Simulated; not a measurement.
# Simulated STM of Ag(110)-(1x2) missing row, part 3 of 3

What would an STM show on Ag(110)-(1x2) missing row at several biases?

Plane-wave DFT, PBEsol, built-in PAW (the session's first sound run).

So far, work function, upper face (eV): step 2 (relaxation) 4.43; step 3 (band densities for the images) 4.44.

## (5) Varying the input: efield.amplitude = 0.3

Level of this step: plane-wave DFT, PBEsol, built-in PAW; Tersoff-Hamann images.

Another changed input: it repeats the earlier run that gave the images with efield.amplitude to 0.3; its output block differs too.

input.yaml

```yaml
crystal:
  lattice:
    - [8.18, 0.0, 0.0]
    - [0.0, 2.8920667351, 0.0]
    - [0.0, 0.0, 22.7841334701]
  atoms:
    - { symbol: Ag, position: [0.0, 0.0, 0.3730666348] }
    - { symbol: Ag, position: [0.5, 0.0, 0.3730666348] }
    - { symbol: Ag, position: [0.25, 0.5, 0.4365333174] }
    - { symbol: Ag, position: [0.75, 0.5, 0.4365333174] }
    - { symbol: Ag, position: [0.0, 0.0, 0.4966527646] }
    - { symbol: Ag, position: [0.5, 0.0, 0.5015352126] }
    - { symbol: Ag, position: [0.2508052902, 0.5, 0.5606108454] }
    - { symbol: Ag, position: [0.7491947098, 0.5, 0.5606108454] }
    - { symbol: Ag, position: [0.0, 0.0, 0.6173883046] }
kpoints:
  mp_grid: { grid: [8, 20, 1] }
hamiltonian:
  xc: pbesol
scf:
  occupations: { method: fermi_dirac, width: 0.05 }
  convergence: { dr2_threshold: 1.0e-09 }
  n_extra_bands: 20
efield:
  axis: 3
  dipole_correction: true
  ramp_position: 0.97
  ramp_width: 0.06
  amplitude: 0.3
output:
  band_densities: [{ e_range: [-1.0, 0] }, { e_range: [0, 1.0] }]
  write_potential: true
  write_density: true
  volumetric_format: npy
```

Command:

```
> dft run input.yaml --threads 4 --pin off --max-ram 6144MiB --backend cpu --events-out ev --progress --plain --runs-dir out
```

Numbers of over 12 decimals in the logs are rounded to 6 here.

Log:

```text
[...]
Crystal: 9 atoms, lattice volume = 539.007 Å³
Basis set: ecut = 420 eV, 10515 PW (Γ)
Bands: 106, of which v1, the nominal top of the filled ones, is band 86 counted from 1 (85 counted from 0)
Symmetry: 4 space group operations
[...]
k-points: 55 of 160
[...]
SCF iter   1: F=—  HF=-67699.079105 eV  |F-HF|=—  |Δ(HF+E_count)|=         —  Δρ=3.68e-2  dr2=8.47e0  ethr=3.10e-3  p=0.292 e·Å  D=9.81e-2 V/Å  ΔV_dip=-2.24 eV  dr2_dipole=3.48e-3  V_vac-E_F(+/−)=6.68/2.69 eV  ⟨swp⟩=7.6  Hψ=24977  notcnv=0  defer=246
[...]
SCF iter  12: F=-67696.661617 eV  HF=-67696.661617 eV  |F-HF|=6.98e-10  |Δ(HF+E_count)|=  9.90e-10  Δρ=2.17e-7  dr2=2.87e-10  ethr=1.00e-12  p=0.295 e·Å  D=9.92e-2 V/Å  ΔV_dip=-2.26 eV  dr2_dipole=1.33e-12  V_vac-E_F(+/−)=6.36/2.39 eV  ⟨swp⟩=16.7  Hψ=23169  notcnv=0
SCF 1 converged in 12 iterations: F = -67696.661617 eV  dr2 = 2.87e-10
[...]
SCF converged after 12 iterations
Free energy (F): -67696.661617 eV
[...]
Internal energy: -67696.635331 eV  (E = F + TS)
E sigma→0 (E₀):  -67696.648474 eV
Entropy (-TS):   -0.026286 eV (-2.921 meV/atom)
Fermi energy:    1.705556 eV
Dipole field:    D = 0.099178 V/Å  (p = 0.295425 e·Å, saw-weighted, corrected)
Work function:   not extracted (applied field tilts the vacuum); planar V_es + V_field profile in the machine report
[...]
--- Band table (eV; the first three rows and the last of 55) ---
  k-point 0: bands = [... 82 lower, -1.1005, -1.0616, -0.9428, 0.0152, 0.8281, 1.1134, 2.4290, 2.6868, ... 16 higher]
  k-point 1: bands = [... 82 lower, -1.0133, -0.9648, -0.9164, 0.1018, 0.9189, 1.1831, 2.5427, 2.7378, ... 16 higher]
  k-point 2: bands = [... 82 lower, -1.0867, -0.7431, -0.6965, 0.3099, 1.1589, 1.3799, 2.8591, 2.8876, ... 16 higher]
  k-point 54: bands = [... 82 lower, 1.8510, 1.9454, 2.0007, 3.3815, 3.4480, 3.8376, 3.9609, 4.8425, ... 16 higher]
--- Band densities, each state counted as filled ---
  window                                       electrons  max residual (eV)  cut levels
  e_range: [-1, 0]                              2.587500             3.7e-6           0
  e_range: [0, 1]                               2.837500             4.8e-4           0
```

Elapsed: 2.4 min, on 4 threads of Arm Neoverse V2, shared host; peak memory 3.5 GiB; 9.4 min of CPU time.

This step gave:

| Quantity | Value |
| --- | --- |
| energy at zero smearing | -67696.6485 eV |
| dipole along the normal | 0.2954 e·Å |
| decay constant at -1 V | 1.296 Å⁻¹ |
| decay constant at +1 V | 1.253 Å⁻¹ |

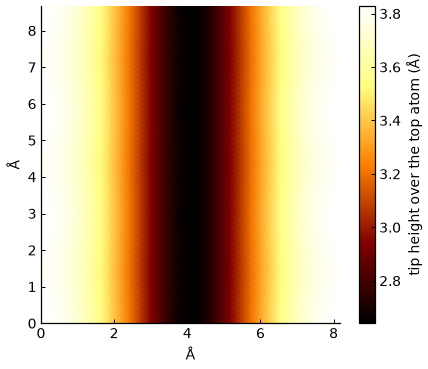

Tip height over the top atom over a1 and a2. Constant current at the density 2.754e-05 e/Å^3, sample bias -1 V. The cell is repeated, with its origin at the lower left corner.

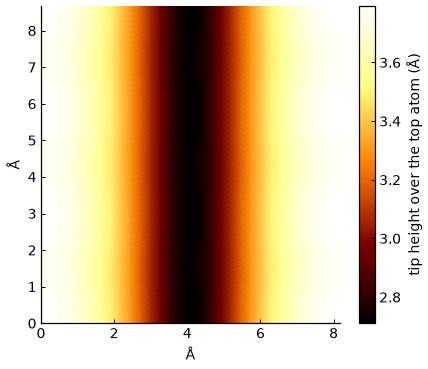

Tip height over the top atom over a1 and a2. Constant current at the density 2.717e-05 e/Å^3, sample bias +1 V. The cell is repeated, with its origin at the lower left corner.

```
                                    quantity  this run  earlier run  difference
               dipole along the normal (e·Å)    0.2954     -0.01866        0.31
                decay constant at -1 V (Å⁻¹)     1.296        1.177        0.12
corrugation at -1 V, setpoint from 3.5 Å (Å)     1.190        1.252      -0.062
                decay constant at +1 V (Å⁻¹)     1.253        1.125        0.13
corrugation at +1 V, setpoint from 3.5 Å (Å)     1.084        1.141      -0.057
```

The applied field differs between the two, so the dipoles differ in any case.

Besides the dipole, what moves beyond 0.01 in its unit (for the dipole 0.5 % and 5e-5 e·Å, for corrugations under 0.1 Å a tenth of their size): decay constant at +1 V (+0.128 Å⁻¹), decay constant at -1 V (+0.119 Å⁻¹), corrugation at -1 V, setpoint from 3.5 Å (-0.0625 Å) and corrugation at +1 V, setpoint from 3.5 Å (-0.0571 Å).

## (6) What came out

| Item | Value |
| --- | --- |
| work function | 4.44 eV |
| filled states, sample bias -0.3 V, setpoint the mean density at 3.5 Å | corrugation 0.97 Å, highest over Ag |
| filled states, sample bias -1 V, setpoint the mean density at 3.5 Å | corrugation 1.3 Å, highest over Ag |
| filled states, sample bias -2 V, setpoint the mean density at 3.5 Å | corrugation 1.3 Å, highest over Ag |
| empty states, sample bias +0.3 V, setpoint the mean density at 3.5 Å | corrugation 1.1 Å, highest over Ag |
| empty states, sample bias +1 V, setpoint the mean density at 3.5 Å | corrugation 1.1 Å, highest over Ag |
| empty states, sample bias +2 V, setpoint the mean density at 3.5 Å | corrugation 1.8 Å, highest over Ag |

The bright spots lie over Ag in the filled states and over Ag in the empty states, with corrugations from 0.97 to 1.8 Å. Between 3 and 5 Å the density falls as exp(−2κz) with κ from 0.93 to 1.20 Å⁻¹, so the current drops by a factor of 6.5 to 11 per ångström. The Tersoff-Hamann model takes an s-wave tip and leaves out forces between tip and sample. The in-plane cell was held at the value typed in, not relaxed. Spin-orbit coupling is left out, which matters for the bands of elements this heavy.

[Logs are printed without paths, hosts, clocks, repeated set-up lines and the standing remarks that a program may print on its own settings, such as how far it seeks lower states.]

[Hosts, paths, dates, database ids (printed as entryN), source tags and the programs' standing remarks are cut or masked in the printed files.]
